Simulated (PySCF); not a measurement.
## Electronic structure of C₆H₁₀BClO in real space

```yaml
atoms:
  - { symbol: C, position_ang: [-2.7617, 0.0904, 0.1786] }
  - { symbol: O, position_ang: [-1.4948, 0.3067, -0.3948] }
  - { symbol: C, position_ang: [-0.3827, -0.0692, 0.4059] }
  - { symbol: B, position_ang: [0.9794, 0.5771, -0.1679] }
  - { symbol: C, position_ang: [1.1683, 2.0917, -0.4856] }
  - { symbol: C, position_ang: [1.9861, -0.6207, -0.3897] }
  - { symbol: C, position_ang: [1.1909, -1.8332, 0.0051] }
  - { symbol: C, position_ang: [-0.0404, -1.5478, 0.4060] }
  - { symbol: Cl, position_ang: [-1.1546, -2.7417, 0.9665] }
  - { symbol: H, position_ang: [-2.8345, 0.5598, 1.1681] }
  - { symbol: H, position_ang: [-3.4791, 0.5571, -0.4956] }
  - { symbol: H, position_ang: [-2.9997, -0.9725, 0.2732] }
  - { symbol: H, position_ang: [-0.5802, 0.2371, 1.4501] }
  - { symbol: H, position_ang: [0.3731, 2.4218, -1.1528] }
  - { symbol: H, position_ang: [1.0589, 2.6954, 0.4145] }
  - { symbol: H, position_ang: [2.1224, 2.3436, -0.9410] }
  - { symbol: H, position_ang: [2.8966, -0.5516, 0.2118] }
  - { symbol: H, position_ang: [2.3332, -0.7091, -1.4227] }
  - { symbol: H, position_ang: [1.6088, -2.8258, -0.0369] }
```

Geometry: GFN2-xTB.

These are results of PBE0/pcSseg-1, SCF density, gas phase, non-relativistic (PySCF), not measurements.

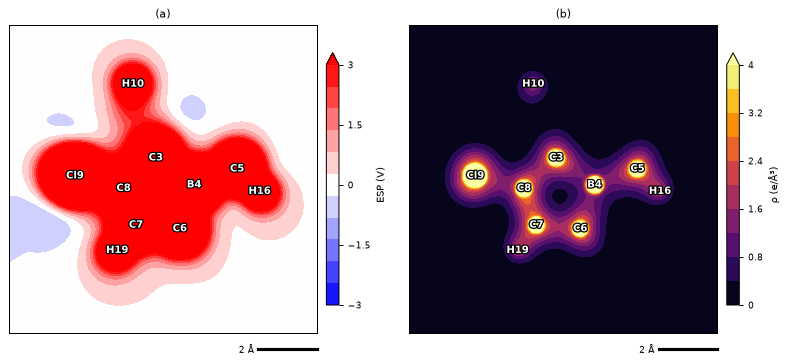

Figure 1. (a) electrostatic potential; (b) electron density on the plane of atoms C3, C8 and Cl9.

**Interpret the plot.**

The section cuts through C, B, Cl and H sites.
C–C (1.33 Å): ρ is about 2.3 e/Å³ halfway.
C–B (1.56 Å): the density is about 1.4 e/Å³ at the midpoint.
C–Cl (1.73 Å): ρ at the midpoint is about 1.5 e/Å³.
C–H (1.08 Å): the density is about 2.1 e/Å³ at the midpoint.
C–C (1.50 Å): the density is about 1.7 e/Å³ at the midpoint.
In this plane, outside the dense part of the molecule, the potential is most negative (−0.6 V) near Cl9.

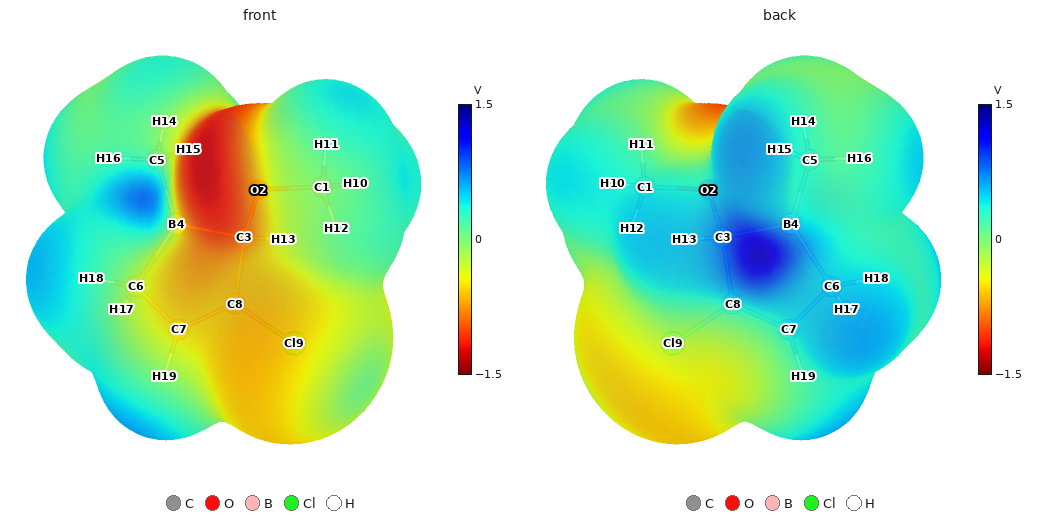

Figure 2. The molecular electrostatic potential painted on the density surface at 0.001 e/bohr³, seen from the front and from behind; the colour scale runs from red (negative) to blue (positive).

**Which sites attract a positive test charge, and which a negative one?**

A positive charge is drawn to the negative regions and a negative charge to the positive ones. The most negative region (about −1.2 V, or −28 kcal/mol for a unit charge) lies over O2, the most positive (about +1.1 V, or +25 kcal/mol for a unit charge) over B4. O2 is a likely acceptor of a hydrogen bond.

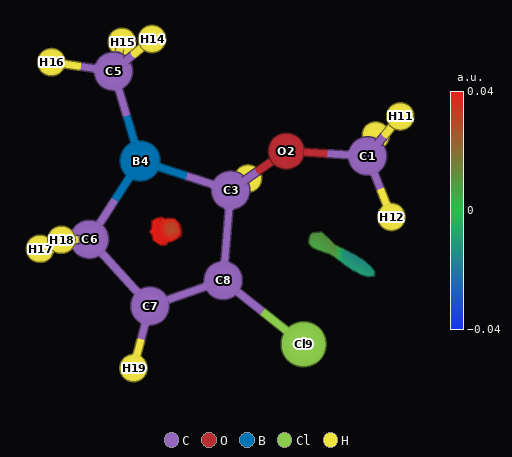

Figure 3. Non-covalent interaction (NCI) plot: the surface where the reduced density gradient is 0.5, for densities under 0.05 a.u., coloured by sign(λ₂)ρ; seen across its widest extent.

**Which non-covalent interactions does the plot reveal?**

Between H12 and C1 on one side and Cl9 on the other: a weak contact, attractive (blue-green) on one side and crowded (olive to red) on the other; inside the ring or cage of C3, B4, C6, C7 and C8: steric crowding (red).

The PBE0/pcSseg-1 NMR shielding run behind this (19 atoms in its input) took 49 s of wall time on one thread of Arm Neoverse V1, with a peak memory of 0.94 GiB. The host was shared with other jobs, which can slow a run.
